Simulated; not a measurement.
# Simulated STM of Pb(310), part 2 of 3

Wanted: filled- and empty-state images of Pb(310).

Plane-wave DFT, LDA, built-in PAW (the session's first sound run).

So far, work function, upper face (eV): step 2 (relaxing the slab) 4.04.

## Step 3: Images and spectra

This step: plane-wave DFT, LDA, built-in PAW; Tersoff-Hamann images.

In the Tersoff-Hamann model the current follows the density of the states between the Fermi level and the bias, at the tip's place. That density is a faint tail, so the mesh is dense, empty bands are added and converged tightly, and narrow windows give the spectrum.

Input file input.yaml:

```yaml
crystal:
  lattice:
    - [4.95, 0.0, 0.0]
    - [0.0, 7.82663721, 0.0]
    - [0.0, 0.0, 25.6093009298]
  atoms:
    - { symbol: Pb, position: [0.5, 0.9, 0.331910661] }
    - { symbol: Pb, position: [0.0, 0.2, 0.362472359] }
    - { symbol: Pb, position: [0.5, 0.5, 0.393034057] }
    - { symbol: Pb, position: [0.0, 0.8, 0.423595755] }
    - { symbol: Pb, position: [0.5, 0.0984892817, 0.4447371657] }
    - { symbol: Pb, position: [0.0, 0.3991096361, 0.4755154767] }
    - { symbol: Pb, position: [0.5, 0.6933805367, 0.5137020866] }
    - { symbol: Pb, position: [0.0, -0.0056957999, 0.5375014072] }
    - { symbol: Pb, position: [0.5, 0.2973867561, 0.5670003035] }
    - { symbol: Pb, position: [0.0, 0.5949323729, 0.5952138639] }
    - { symbol: Pb, position: [0.5, 0.9155007623, 0.6232163711] }
    - { symbol: Pb, position: [0.0, 0.2038681212, 0.645660805] }
kpoints:
  mp_grid: { grid: [12, 8, 1] }
hamiltonian:
  xc: lda
scf:
  occupations: { method: fermi_dirac, width: 0.05 }
  convergence: { dr2_threshold: 1.0e-09 }
  n_extra_bands: 25
efield:
  axis: 3
  dipole_correction: true
  ramp_position: 0.97
  ramp_width: 0.06
output:
  band_densities:
    - { e_range: [-0.05, 0] }
    - { e_range: [-0.4, 0] }
    - { e_range: [-1.2, 0] }
    - { e_range: [0, 0.05] }
    - { e_range: [0, 0.4] }
    - { e_range: [0, 1.2] }
    - { e_range: [-2.0, -1.8] }
    - { e_range: [-1.8, -1.6] }
    - { e_range: [-1.6, -1.4] }
    - { e_range: [-1.4, -1.2] }
    - { e_range: [-1.2, -1.0] }
    - { e_range: [-1.0, -0.8] }
    - { e_range: [-0.8, -0.6] }
    - { e_range: [-0.6, -0.4] }
    - { e_range: [-0.4, -0.2] }
    - { e_range: [-0.2, 0.0] }
    - { e_range: [0.0, 0.2] }
    - { e_range: [0.2, 0.4] }
    - { e_range: [0.4, 0.6] }
    - { e_range: [0.6, 0.8] }
    - { e_range: [0.8, 1.0] }
    - { e_range: [1.0, 1.2] }
    - { e_range: [1.2, 1.4] }
    - { e_range: [1.4, 1.6] }
    - { e_range: [1.6, 1.8] }
    - { e_range: [1.8, 2.0] }
  band_residual_tolerance: 0.0001
  dos: { projected: true, e_range: [-5, 4] }
  write_potential: true
  write_density: true
  volumetric_format: npy
```

On the command line:

```
$ dft run input.yaml --threads 4 --pin off --max-ram 6144MiB --backend cpu --events-out ev --progress --plain --runs-dir out
```

Numbers of over 12 decimals in the logs are rounded to 6 here.

Log:

```text
[...]
Crystal: 12 atoms, lattice volume = 992.152 Å³
Basis set: ecut = 420 eV, 19359 PW (Γ)
Bands: 109, of which v1, the nominal top of the filled ones, is band 84 counted from 1 (83 counted from 0)
Symmetry: 2 space group operations
[...]
k-points: 35 of 96 (time reversal used)
[...]
SCF iter   1: F=—  HF=-139225.510103 eV  |F-HF|=—  |Δ(HF+E_count)|=         —  Δρ=3.15e-3  dr2=8.20e-2  ethr=1.77e-3  p=-0.010 e·Å  D=-1.75e-3 V/Å  ΔV_dip=0.04 eV  dr2_dipole=3.90e-5  V_vac-E_F(+/−)=4.00/3.96 eV  ⟨swp⟩=7.5  Hψ=17911  notcnv=0  defer=312
[...]
SCF iter   9: F=-139225.493714 eV  HF=-139225.493714 eV  |F-HF|=2.91e-10  |Δ(HF+E_count)|=   1.40e-9  Δρ=1.13e-7  dr2=2.56e-10  ethr=1.00e-12  p=-0.011 e·Å  D=-2.06e-3 V/Å  ΔV_dip=0.05 eV  dr2_dipole=1.92e-13  V_vac-E_F(+/−)=4.05/3.99 eV  ⟨swp⟩=17.9  Hψ=23215  notcnv=0
SCF 1 converged in 9 iterations: F = -139225.493714 eV  dr2 = 2.56e-10
[...]
SCF converged after 9 iterations
Free energy (F): -139225.493714 eV
[...]
Internal energy: -139225.424578 eV  (E = F + TS)
E sigma→0 (E₀):  -139225.459146 eV
Entropy (-TS):   -0.069136 eV (-5.761 meV/atom)
Fermi energy:    1.351147 eV
Dipole field:    D = -0.002063 V/Å  (p = -0.011311 e·Å, saw-weighted, corrected)
Work function:   Φ+ = 4.0457 eV   Φ− = 3.9929 eV
[...]
--- Band table (eV; the first three rows and the last of 35) ---
  k-point 0: bands = [... 80 lower, 0.9373, 0.9698, 1.0407, 1.1235, 1.2465, 1.6735, 1.7792, 2.2162, ... 21 higher]
  k-point 1: bands = [... 80 lower, 0.4713, 0.5635, 1.0887, 1.3670, 1.6204, 1.7282, 1.7772, 1.9390, ... 21 higher]
  k-point 2: bands = [... 80 lower, 0.3173, 0.6980, 1.1131, 1.2557, 1.5187, 1.6182, 1.9156, 2.1708, ... 21 higher]
  k-point 34: bands = [... 80 lower, 0.3001, 0.3200, 0.4400, 0.5398, 0.6033, 0.6443, 1.8788, 1.8808, ... 21 higher]
--- Band densities, each state counted as filled ---
  window                                       electrons  max residual (eV)  cut levels
  e_range: [-0.05, 0]                           0.625000             4.6e-6           0
  e_range: [-0.4, 0]                            2.833333             4.6e-6           0
  e_range: [-1.2, 0]                            7.354167             4.6e-6           0
  e_range: [0, 0.05]                            0.437500             7.3e-6           0
  e_range: [0, 0.4]                             3.104167             5.0e-5           0
  e_range: [0, 1.2]                             8.520833             5.0e-5           0
  e_range: [-2, -1.8]                           1.625000             1.5e-6           0
  e_range: [-1.8, -1.6]                         1.541667             1.4e-6           0
  e_range: [-1.6, -1.4]                         1.958333             1.6e-6           0
  e_range: [-1.4, -1.2]                         1.666667             1.2e-6           0
  e_range: [-1.2, -1]                           1.333333             1.1e-6           0
  e_range: [-1, -0.8]                           1.208333             2.8e-6           0
  e_range: [-0.8, -0.6]                         0.708333             2.5e-6           0
  e_range: [-0.6, -0.4]                         1.270833             2.6e-6           0
  e_range: [-0.4, -0.2]                         1.479167             2.9e-6           0
  e_range: [-0.2, 0]                            1.354167             4.6e-6           0
  e_range: [0, 0.2]                             1.687500             3.8e-5           0
  e_range: [0.2, 0.4]                           1.416667             5.0e-5           0
  e_range: [0.4, 0.6]                           1.479167             4.8e-5           0
  e_range: [0.6, 0.8]                           1.187500             3.2e-5           0
  e_range: [0.8, 1]                             1.270833             3.4e-5           0
  e_range: [1, 1.2]                             1.479167             3.1e-5           0
  e_range: [1.2, 1.4]                           2.020833             3.4e-5           0
  e_range: [1.4, 1.6]                           1.895833             2.8e-5           0
  e_range: [1.6, 1.8]                           1.750000             3.3e-5           0
  e_range: [1.8, 2]                             2.020833             3.2e-5           0
```

Wall time 1.9 min (4 threads of Intel Xeon Platinum 8488C (Sapphire Rapids), shared host); peak memory 4.9 GiB.

In the SCF lines HF is the Harris–Foulkes energy and dr2 the Hartree energy of the density residual, in eV; the loop may stop once dr2 is under the threshold and the program's other checks hold. Hψ counts applications of the Hamiltonian.

Numbers from this step:

```yaml
energy_at_zero_smearing: -139225.4591 eV
work_function_upper_face: 4.046 eV
work_function_lower_face: 3.993 eV
dipole_along_the_normal: -0.01131 e·Å
decay_constant_at_minus_0p05_v: 1.090 Å⁻¹
decay_constant_at_minus_0p4_v: 1.117 Å⁻¹
decay_constant_at_minus_1p2_v: 1.151 Å⁻¹
decay_constant_at_plus_0p05_v: 1.073 Å⁻¹
decay_constant_at_plus_0p4_v: 1.053 Å⁻¹
decay_constant_at_plus_1p2_v: 1.001 Å⁻¹
step_between_the_vacuum_levels: 0.05283 eV
```

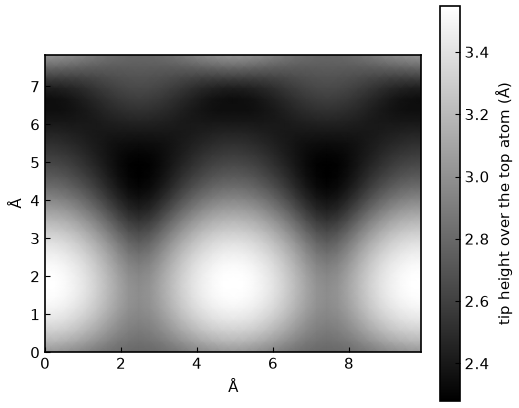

Tip height over the top atom over a1 and a2. Constant current at the density 2.056e-05 e/Å^3, sample bias +0.05 V. The cell is repeated, with its origin at the lower left corner.

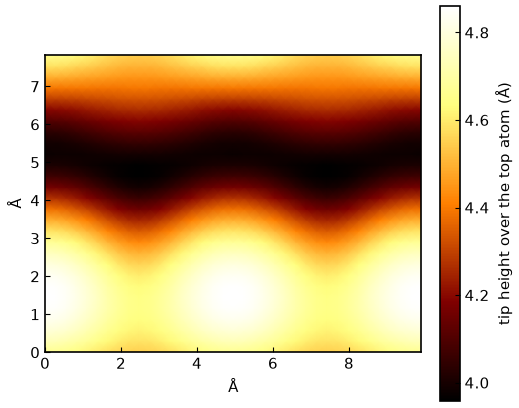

Tip height over the top atom over a1 and a2. Constant current at the density 1.990e-05 e/Å^3, sample bias +1.2 V. The cell is repeated, with its origin at the lower left corner.

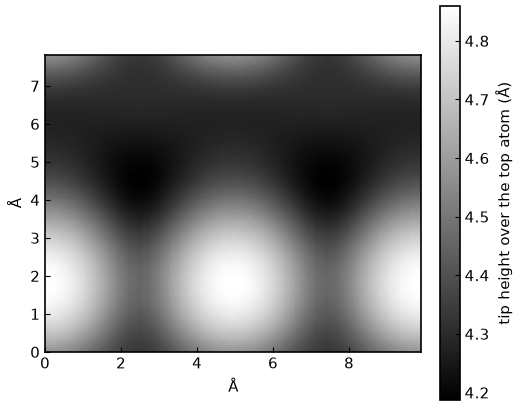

Tip height over the top atom over a1 and a2. Constant current at the density 8.190e-07 e/Å^3, sample bias -0.05 V. The cell is repeated, with its origin at the lower left corner.

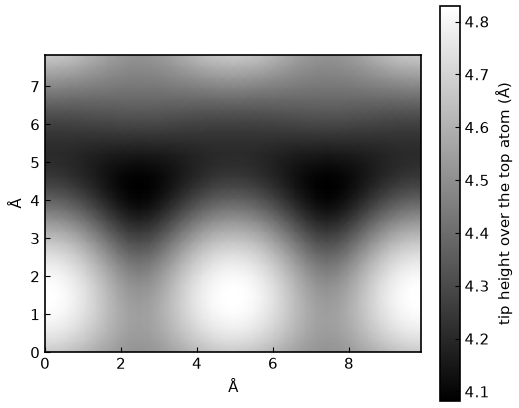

Tip height over the top atom over a1 and a2. Constant current at the density 2.948e-06 e/Å^3, sample bias -0.4 V. The cell is repeated, with its origin at the lower left corner.

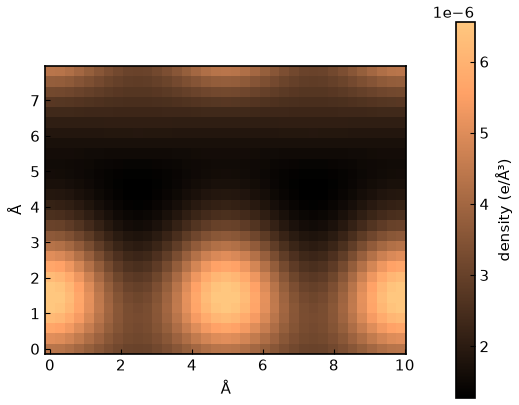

Density over a1 and a2. Constant height 4.5 Å over the top atom, sample bias -0.4 V. The cell is repeated, with its origin at the lower left corner.

Table of local density of states 4 A over the top atom by energy, zero at the Fermi level; values in e/(Å³ eV):

```csv
energy (eV),mean over the cell,over Pb (atom 12)
-1.90,3.7e-6,8.1e-6
-1.70,6.5e-6,1.6e-5
-1.50,8.2e-6,2.0e-5
-1.30,1.1e-5,2.8e-5
-1.10,8.4e-6,2.7e-5
-0.90,1.3e-5,3.8e-5
-0.70,9.1e-6,2.0e-5
-0.50,2.0e-5,3.9e-5
-0.30,2.2e-5,4.8e-5
-0.10,2.3e-5,6.6e-5
-0.03,4.9e-5,1.3e-4
0.03,4.9e-5,1.4e-4
0.10,4.9e-5,1.4e-4
0.30,4.5e-5,1.3e-4
0.50,4.1e-5,9.6e-5
0.70,2.8e-5,5.8e-5
0.90,5.1e-5,1.3e-4
1.10,5.8e-5,1.2e-4
1.30,8.4e-5,1.7e-4
1.50,1.3e-4,2.4e-4
1.70,1.3e-4,2.6e-4
1.90,1.9e-4,3.9e-4
```

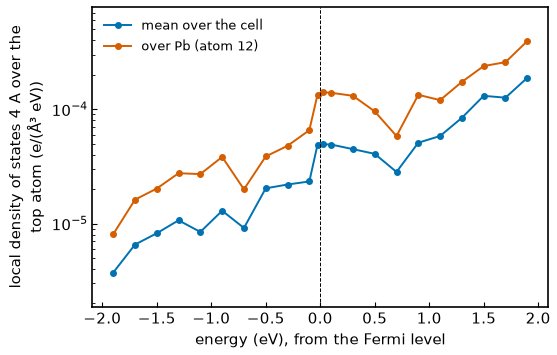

Local density of states 4 A over the top atom, plotted against energy.

States from -0.4 to 0 eV. Planar mean of the window's density against height over the top atom:

```csv
height over the top atom (Å),planar mean of the window's density (e/Å³)
1.50,0.00176
1.75,0.00111
2.00,6.8e-4
2.25,4.1e-4
2.50,2.4e-4
2.75,1.4e-4
3.00,8.3e-5
3.25,4.8e-5
3.50,2.8e-5
3.75,1.6e-5
4.00,9.1e-6
4.25,5.2e-6
4.50,2.9e-6
4.75,1.7e-6
5.00,9.6e-7
5.25,5.4e-7
5.50,3.1e-7
5.75,1.8e-7
6.00,1.0e-7
6.25,5.7e-8
6.50,3.3e-8
6.75,1.9e-8
7.00,1.1e-8
7.25,6.1e-9
```

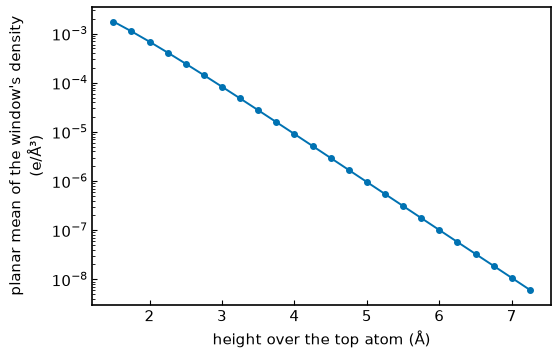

Planar mean of the window's density, plotted against height over the top atom.

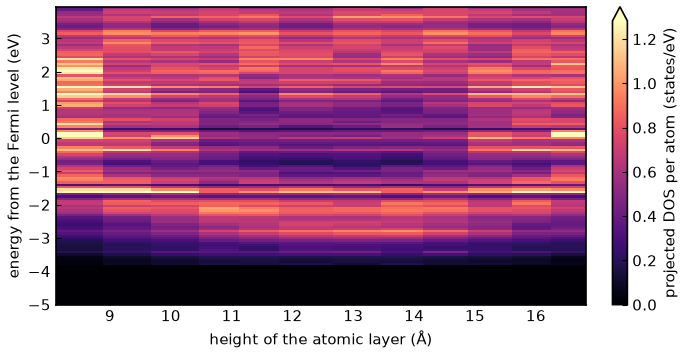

Projected DOS per atom over height of the atomic layer and energy from the Fermi level. Layers: Pb Pb Pb Pb Pb Pb Pb Pb Pb Pb Pb Pb from below.

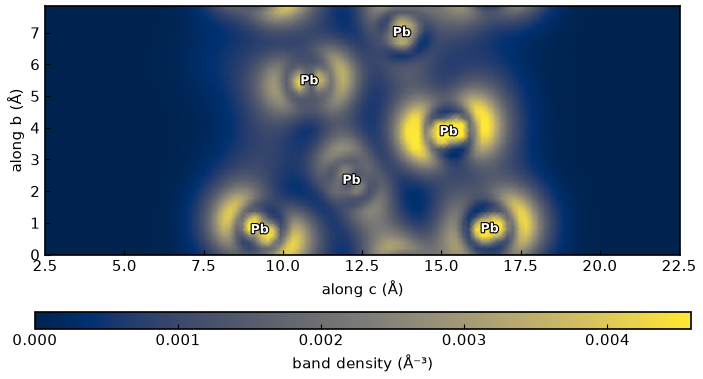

Band density in the cb plane at fractional x = 0.000, with atoms of Pb within 0.2 Å of it. The map starts off the cell's origin, so that atoms lie inside it. The far vacuum is left out of the map.

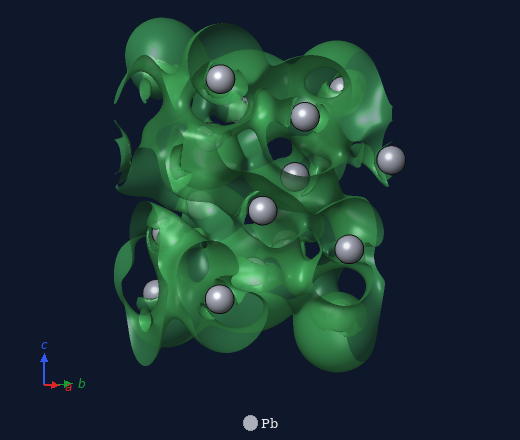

Surface of band density = 0.0013 Å⁻³, which holds about 70 % of the integral of its size.

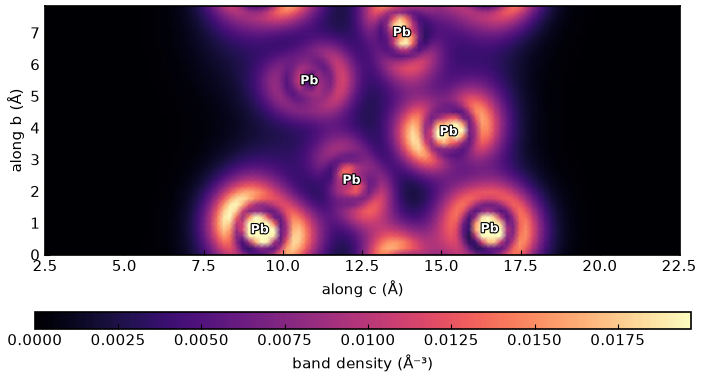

Band density in the cb plane at fractional x = 0.000, with atoms of Pb within 0.2 Å of it. The map starts off the cell's origin, so that atoms lie inside it. The far vacuum is left out of the map.

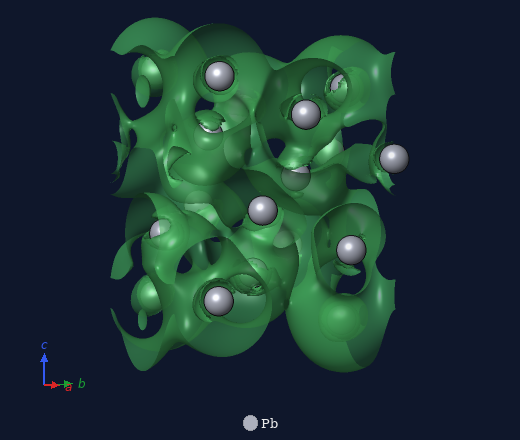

Surface of band density = 0.006 Å⁻³, which holds about 70 % of the integral of its size.

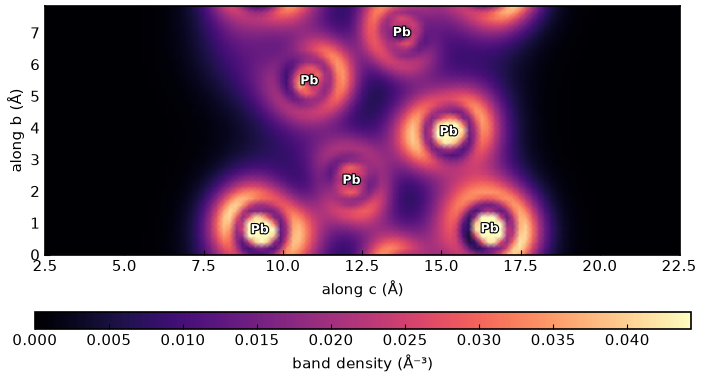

Band density in the cb plane at fractional x = 0.000, with atoms of Pb within 0.2 Å of it. The map starts off the cell's origin, so that atoms lie inside it. The far vacuum is left out of the map.

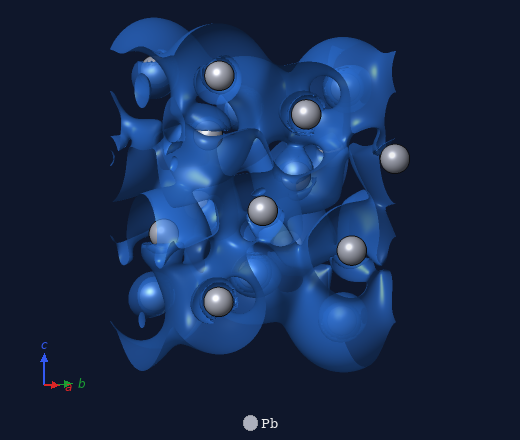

Surface of band density = 0.016 Å⁻³, which holds about 70 % of the integral of its size.

By hand: a state at energy E under a flat barrier decays with κ = 0.512 √(barrier in eV) Å⁻¹. For the window at +0.05 V the mean barrier is 4.05 − (+0.03) = 4.02 eV, so κ = 1.03 Å⁻¹ for states at the zone centre; the fit gives 1.07 Å⁻¹. It is larger, as for states with momentum along the surface, which decay faster.

Over the biases and setpoints the corrugation runs from 0.68 to 1.5 Å.

## Step 4: Another functional: hamiltonian.xc = "rpbe"

This step: plane-wave DFT, RPBE, built-in PAW; Tersoff-Hamann images, but for the change named below.

The geometry is kept and the functional is RPBE; other changes against the main runs: but for the change named below files.

input.yaml, the sections that differ from step 3:

```yaml
hamiltonian:
  xc: rpbe
output:
  band_densities: [{ e_range: [-0.4, 0] }, { e_range: [0, 0.4] }]
  write_potential: true
  write_density: true
  volumetric_format: npy
# crystal, kpoints, scf, efield: as in step 3
```

Log:

```text
[...]
Crystal: 12 atoms, lattice volume = 992.152 Å³
Basis set: ecut = 420 eV, 19359 PW (Γ)
Bands: 109, of which v1, the nominal top of the filled ones, is band 84 counted from 1 (83 counted from 0)
Symmetry: 2 space group operations
[...]
k-points: 35 of 96 (time reversal used)
[...]
SCF iter   1: F=—  HF=-143058.144661 eV  |F-HF|=—  |Δ(HF+E_count)|=         —  Δρ=1.44e-3  dr2=3.30e-2  ethr=1.77e-3  p=-0.010 e·Å  D=-1.75e-3 V/Å  ΔV_dip=0.04 eV  dr2_dipole=2.59e-6  V_vac-E_F(+/−)=3.51/3.46 eV  ⟨swp⟩=6.9  Hψ=15927  notcnv=0  defer=267
[...]
SCF iter   9: F=-143058.142072 eV  HF=-143058.142072 eV  |F-HF|=5.82e-10  |Δ(HF+E_count)|=   7.60e-9  Δρ=2.11e-7  dr2=7.67e-10  ethr=1.00e-12  p=-0.010 e·Å  D=-1.85e-3 V/Å  ΔV_dip=0.05 eV  dr2_dipole=2.21e-12  V_vac-E_F(+/−)=3.61/3.56 eV  ⟨swp⟩=13.1  Hψ=22182  notcnv=0
SCF 1 converged in 9 iterations: F = -143058.142072 eV  dr2 = 7.67e-10
[...]
SCF converged after 9 iterations
Free energy (F): -143058.142072 eV
[...]
Internal energy: -143058.072888 eV  (E = F + TS)
E sigma→0 (E₀):  -143058.107480 eV
Entropy (-TS):   -0.069184 eV (-5.765 meV/atom)
Fermi energy:    1.816494 eV
Dipole field:    D = -0.001851 V/Å  (p = -0.010150 e·Å, saw-weighted, corrected)
Work function:   Φ+ = 3.6063 eV   Φ− = 3.5589 eV
[...]
--- Band table (eV; the first three rows and the last of 35) ---
  k-point 0: bands = [... 80 lower, 1.3850, 1.4525, 1.5035, 1.5782, 1.7404, 2.1382, 2.2605, 2.6698, ... 21 higher]
  k-point 1: bands = [... 80 lower, 0.9456, 1.0361, 1.5565, 1.8214, 2.0887, 2.1835, 2.2630, 2.4033, ... 21 higher]
  k-point 2: bands = [... 80 lower, 0.7744, 1.1751, 1.5614, 1.7170, 1.9839, 2.0803, 2.3589, 2.6610, ... 21 higher]
  k-point 34: bands = [... 80 lower, 0.7599, 0.7835, 0.8995, 0.9958, 1.0684, 1.1058, 2.3470, 2.3522, ... 21 higher]
--- Band densities, each state counted as filled ---
  window                                       electrons  max residual (eV)  cut levels
  e_range: [-0.4, 0]                            2.750000             3.6e-6           0
  e_range: [0, 0.4]                             3.187500             3.2e-5           0
```

Run time: 1.8 min. Hardware: 4 threads; peak memory 4.9 GiB.

This step gave:

```
energy at zero smearing        : -143058.1075 eV
work function, upper face      : 3.606 eV
work function, lower face      : 3.559 eV
dipole along the normal        : -0.01015 e·Å
decay constant at -0.4 V       : 1.037 Å⁻¹
decay constant at +0.4 V       : 0.9676 Å⁻¹
step between the vacuum levels : 0.04741 eV
```

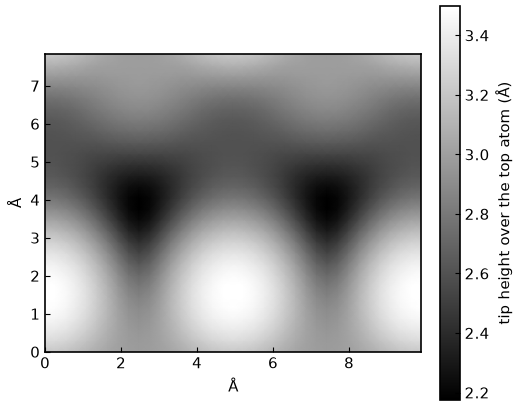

Tip height over the top atom over a1 and a2. Constant current at the density 9.993e-05 e/Å^3, sample bias -0.4 V. The cell is repeated, with its origin at the lower left corner.

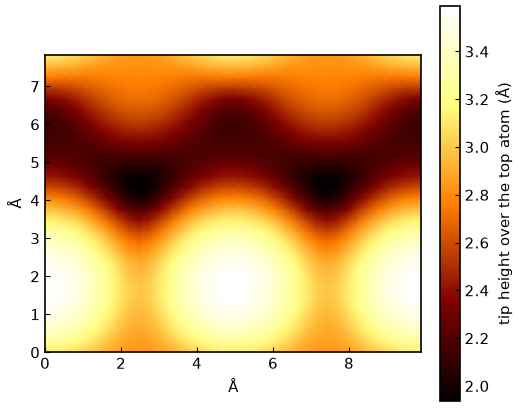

Tip height over the top atom over a1 and a2. Constant current at the density 1.875e-04 e/Å^3, sample bias +0.4 V. The cell is repeated, with its origin at the lower left corner.

The work function comes to 3.61 eV, -0.44 eV from the first level.

(Continued in part 3 of 3.)

[Logs are printed without paths, hosts, clocks, repeated set-up lines and the standing remarks that a program may print on its own settings, such as how far it seeks lower states.]

[Hosts, paths, dates, database ids (printed as entryN), source tags and the programs' standing remarks are cut or masked in the printed files.]
